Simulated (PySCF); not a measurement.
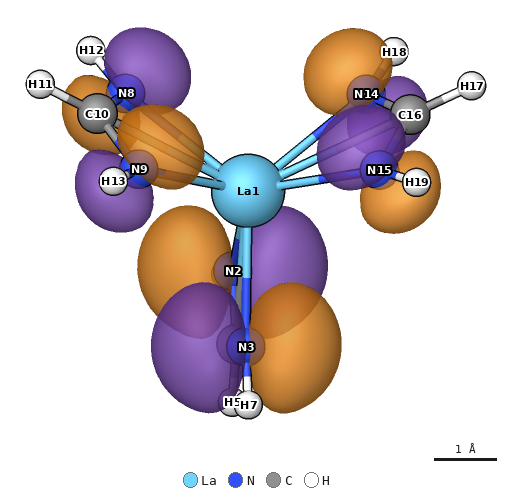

Figure 1: C3H9LaN6 (La(amd)3). The HOMO−1 at ±0.08 Å⁻³ᐟ² (orange and purple are the two phases), seen at a tilt.

Core potentials replace the inner electrons of La.

These are results of RKS BP86, La lcecp-1-SVP with ECP46, N def2-SVP, C def2-SVP, H def2-SVP; non-relativistic Hamiltonian with scalar-relativistic core potentials where named; density fitting (PySCF 2.14.0), not measurements.

```xyz
19

La    0.0000    0.0000    0.0000
N     2.2757    0.0000    1.1489
N     2.2757    0.0000   -1.1489
C     2.9560    0.0000    0.0000
H     4.0762    0.0000    0.0000
H     2.8656    0.0000    1.9849
H     2.8656    0.0000   -1.9849
N    -1.1378    1.9708    1.1489
N    -1.1378    1.9708   -1.1489
C    -1.4780    2.5600    0.0000
H    -2.0381    3.5301    0.0000
H    -1.4328    2.4817    1.9849
H    -1.4328    2.4817   -1.9849
N    -1.1378   -1.9708    1.1489
N    -1.1378   -1.9708   -1.1489
C    -1.4780   -2.5600    0.0000
H    -2.0381   -3.5301    0.0000
H    -1.4328   -2.4817    1.9849
H    -1.4328   -2.4817   -1.9849
```

**What is the character of this orbital?**

It lies mainly on N2 (about 25 %), N3 (about 25 %), N8 (about 5 %), N9 (about 5 %), N14 (about 5 %) and N15 (about 5 %); largely a combination of lone pairs on N2, N3, N8, N9, N14 and N15. It is one of a degenerate set, so its orientation is arbitrary. Its energy is −4.95 eV.

Cost: the PySCF run behind this (19 atoms in its input) needed 15 s of wall time on 4 threads of Arm Neoverse V1. The host was shared, so the time is rough.
